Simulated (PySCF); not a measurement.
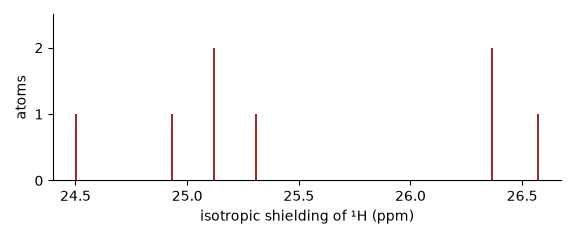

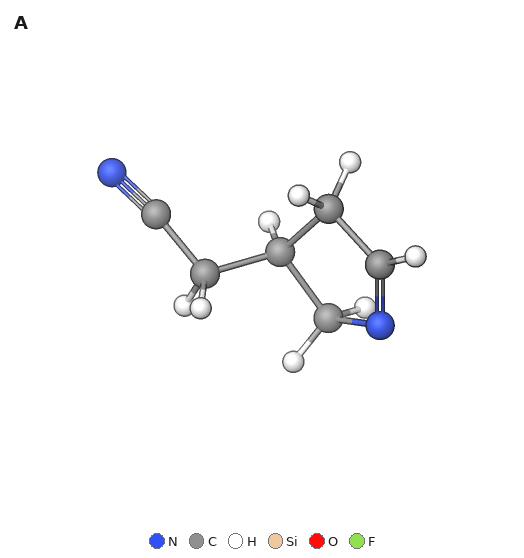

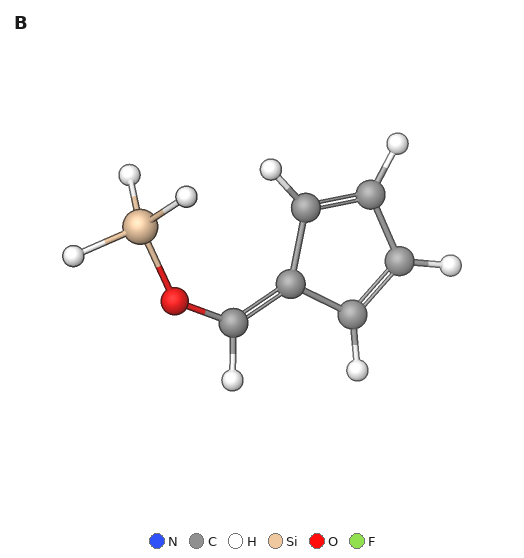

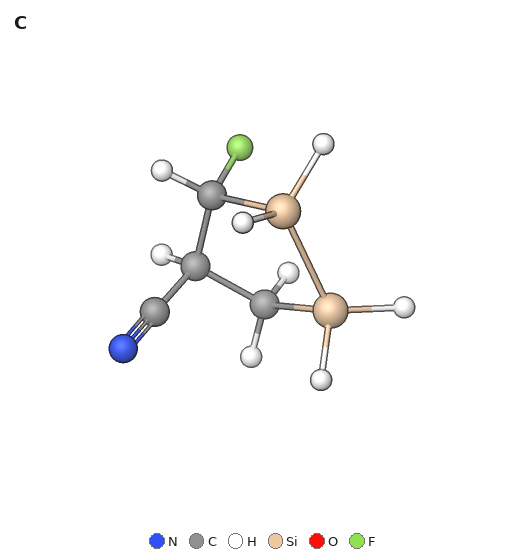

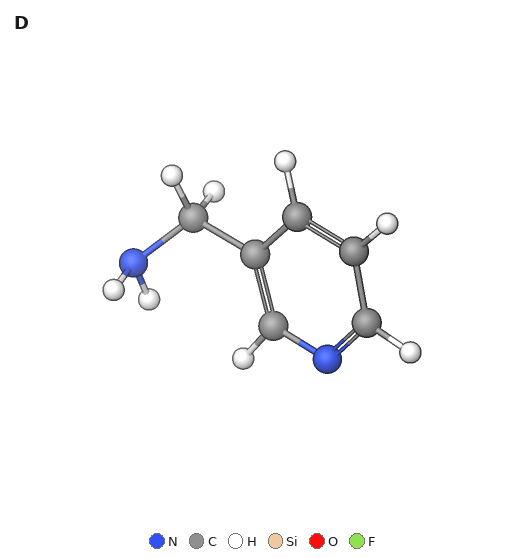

The sticks are computed shieldings of one of the molecules, for one fixed geometry (GFN2-xTB) with near-equal lines merged to their mean. Low shielding means a high chemical shift. Method: GIAO PBE0/pcSseg-1 NMR shielding, non-relativistic, gas phase (PySCF 2.14.0).

Match the spectrum to a structure.

Answer. B, `[SiH3]OC=C1C=CC=C1`. Its 8 H atoms give lines at 24.50, 24.93, 25.12 (2 atoms), 25.31, 26.37 (2 atoms), 26.57 ppm.

The geometry is semi-empirical. Around Si such bond lengths and angles can be off by a tenth of an ångström or more and by several degrees, and values that hang on the shape move with them.

Cost: 4 timed runs behind this (PBE0/pcSseg-1 NMR shielding; inputs of 16 atoms) needed 19 to 58 s of wall time each, on one thread of various AMD EPYC, Arm Neoverse and Intel Xeon processors. The hosts were shared with other jobs, which can slow a run.
